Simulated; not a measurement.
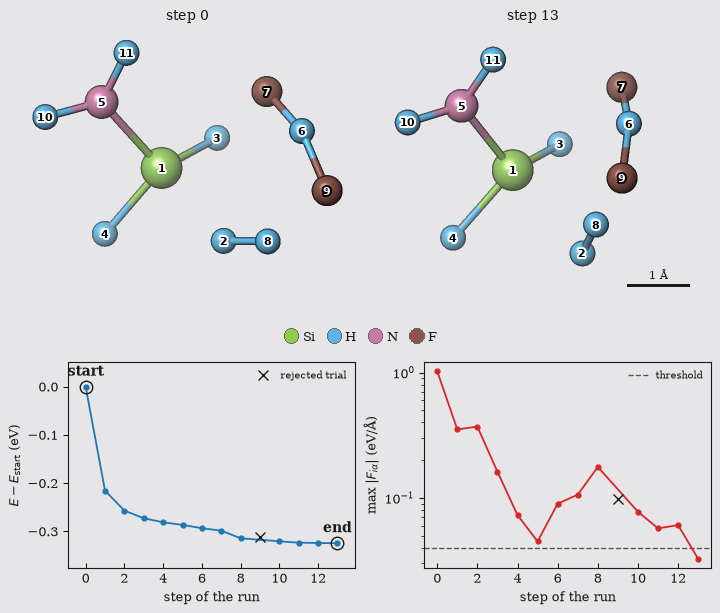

First and last geometry of a constrained relaxation of SiNH₇F₂, with the history of the run. The picture is a ball-and-stick view, seen at a tilt.

The reaction that was planned forms Si1–F7, H6–F9, H2–H8 and breaks Si1–H2, H6–F7, H8–F9 (atoms numbered from 1 in input order).

Method: RKS PBE0-D4/def2-SVP. (held fixed: the distance between atoms 1 (Si) and 7 (F), the distance between atoms 6 (H) and 9 (F), the distance between atoms 2 (H) and 8 (H), the distance between atoms 1 (Si) and 2 (H), the distance between atoms 6 (H) and 7 (F), the distance between atoms 8 (H) and 9 (F), counting from 1; force threshold 0.04 eV/Å; at most 150 steps)

Question: Read the history and describe the run.

Answer: It converged. The atom that moves furthest after the best rigid fit is F9 (0.87 Å). By element the largest moves are F 0.87 Å, H 0.49 Å, N 0.30 Å, Si 0.11 Å. Near-neighbour distances that change, for instance: Si1–H8 2.680 → 2.162 Å, Si1–H3 1.443 → 1.474 Å, Si1–H4 1.467 → 1.491 Å, Si1–N5 1.692 → 1.682 Å. Among the angles between lasting bonds that change: H3–Si1–N5 121.0° → 125.1°, H3–Si1–H4 115.0° → 111.3°, H10–N5–H11 112.9° → 115.3°. After 12 accepted moves (13 points after the start) the energy has fallen by 0.324 eV. The largest force component left free by the constraints goes from 1 to 0.033 eV/Å. The line search rejected the trial step at point 9 of the run, counted from 0. The run took 18 s on 4 threads of Arm Neoverse V2, with other jobs on the host.

```json
{"step": "0", "E − E(0), eV": "0.0000", "largest force component, eV/Å": "1.0269", "note": ""}
{"step": "1", "E − E(0), eV": "-0.2153", "largest force component, eV/Å": "0.3521", "note": ""}
{"step": "2", "E − E(0), eV": "-0.2567", "largest force component, eV/Å": "0.3705", "note": ""}
{"step": "3", "E − E(0), eV": "-0.2726", "largest force component, eV/Å": "0.1620", "note": ""}
{"step": "4", "E − E(0), eV": "-0.2809", "largest force component, eV/Å": "0.0729", "note": ""}
{"step": "5", "E − E(0), eV": "-0.2864", "largest force component, eV/Å": "0.0449", "note": ""}
{"step": "6", "E − E(0), eV": "-0.2932", "largest force component, eV/Å": "0.0899", "note": ""}
{"step": "7", "E − E(0), eV": "-0.2983", "largest force component, eV/Å": "0.1061", "note": ""}
{"step": "8", "E − E(0), eV": "-0.3141", "largest force component, eV/Å": "0.1767", "note": ""}
{"step": "9", "E − E(0), eV": "-0.3122", "largest force component, eV/Å": "0.0977", "note": "rejected"}
{"step": "10", "E − E(0), eV": "-0.3204", "largest force component, eV/Å": "0.0775", "note": ""}
{"step": "11", "E − E(0), eV": "-0.3233", "largest force component, eV/Å": "0.0572", "note": ""}
{"step": "12", "E − E(0), eV": "-0.3238", "largest force component, eV/Å": "0.0607", "note": ""}
{"step": "13", "E − E(0), eV": "-0.3245", "largest force component, eV/Å": "0.0326", "note": ""}
```
